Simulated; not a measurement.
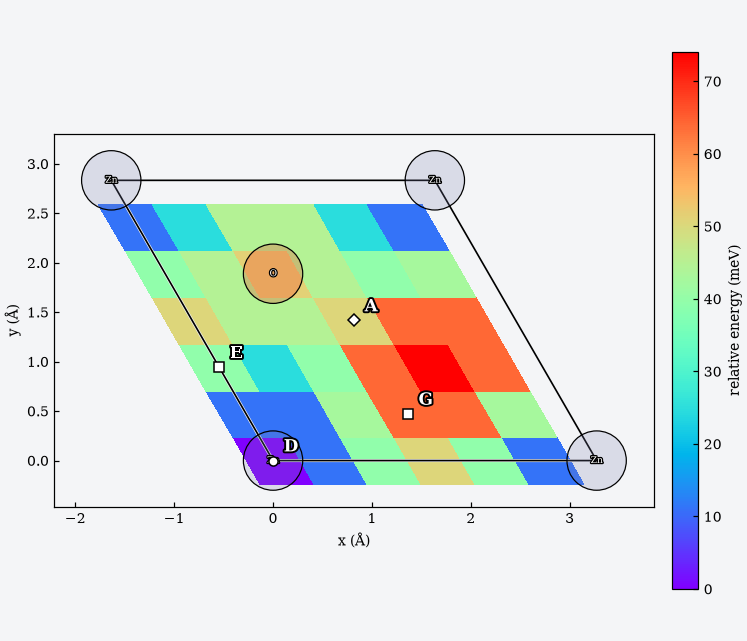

S on a two-dimensional sheet of ZnO of the honeycomb type (2 atoms of substrate and one adsorbate in a 1 × 1 cell). S is moved over the surface cell; relaxed at each place: the height of the adsorbate's atoms; substrate rigid; the origin of the map has the adsorbate above Zn1. Places are given modulo a cell vector. The map is drawn in real space over the plane of the surface. The scan uses a 6 × 6 grid; 10 points were computed and 26 follow by symmetry. Energies: meV, counted from the lowest grid point. The magnetic moment jumps between some neighbouring points. With one adsorbate in each 1 × 1 cell, its nearest image is 3.3 Å away, so neighbouring adsorbates interact. These are results of an electronic-structure code, DFT PBE+D3(BJ), scalar-relativistic, plane waves, PAW, not measurements. Settings: cutoff 420 eV, k-mesh 9×9×1, gaussian smearing 0.05 eV, spin-polarised.

In the figure: one coloured cell a grid point, labelled circles for the atoms of the top layer, the outline of one cell of the plane, lettered points.

Rank the lettered points by energy, lowest first.

D (0 meV), E (39 meV), A (51 meV), G (64 meV).

PAW datasets: the set soft_1.

Cost: the run behind this (3 atoms in its input) took 30 min on one thread of Arm Neoverse N1. Command: `dft run input.yaml --threads 1 --pin off --max-ram 3072MiB --backend cpu --events-out ev --progress --plain --runs-dir out`. The host was shared, so the time is rough. The program was a development build.
